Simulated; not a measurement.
# Bands of Bi₂Se₃ quintuple layer monolayer along high-symmetry lines in an electric field

Bi₂Se₃ quintuple layer monolayer, a = 4.124 Å in the plane. Computed with PBE (a plane-wave cutoff of 420 eV and 12 × 12 × 1 k-points). The field stands at right angles to the layer. Each panel has its zero at its own valence-band top.

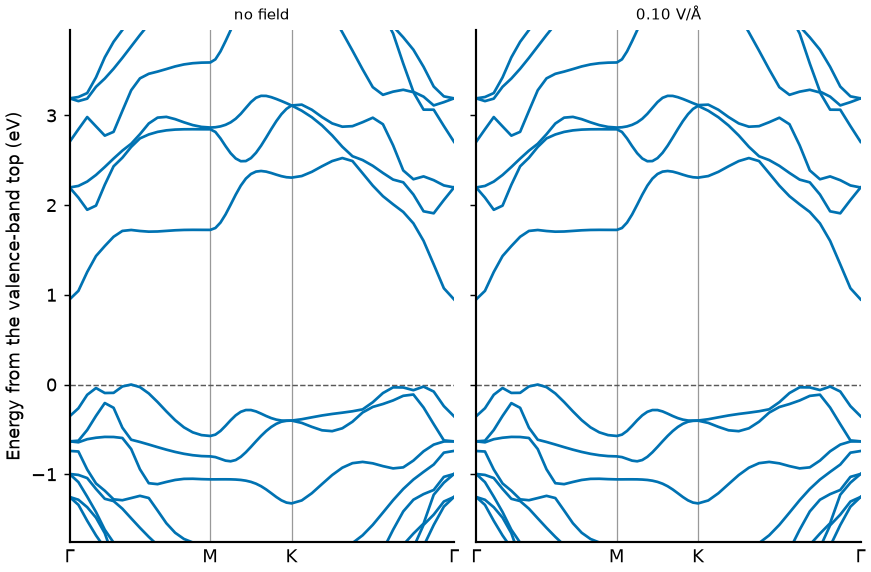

| field | gap on the path (eV) | smallest vertical gap (eV) | valence top | conduction bottom |
| --- | --- | --- | --- | --- |
| no field | 0.95 | 1.30 | between Γ and M (about 44 % of the way from Γ) | Γ |
| 0.10 V/Å | 0.95 | 1.30 | between Γ and M (about 44 % of the way from Γ) | Γ |

The gap on this path changes by less than 0.01 eV. Gaps from PBE tend to fall short of measured ones, often by a third or more. Spin–orbit coupling is left out.

What the underlying runs cost (PBE-D3(BJ), Bi2Se3, 5 atoms, k-mesh 12×12×1, cutoff 420 eV), all on 4 threads of Arm Neoverse V2, shared host:

| run | wall time |
| --- | --- |
| SCF, bands and DOS | 24 s |
| SCF and bands (altered settings) | 19 s |
